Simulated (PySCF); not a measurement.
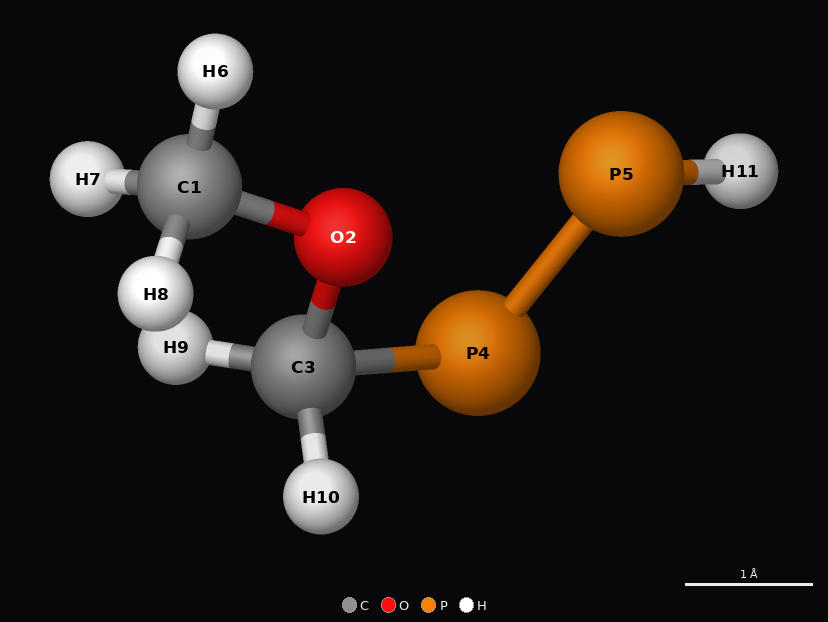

Geometry: a distorted geometry made from a computed GFN2-xTB structure, not a minimum.

Give the bond lengths.

```
  bond  length (Å)   order
 C1–O2       1.461  single
 C1–H6       1.094  single
 C1–H7       1.119  single
 C1–H8       1.181  single
 O2–C3       1.428  single
 C3–P4       1.885  single
 C3–H9       1.072  single
C3–H10       1.138  single
 P4–P5       1.954  double
P5–H11       1.443  single
```

The PBE0/pcSseg-1 NMR shielding run behind this (11 atoms in its input) took 36 s (wall time) on one thread (processor not recorded).
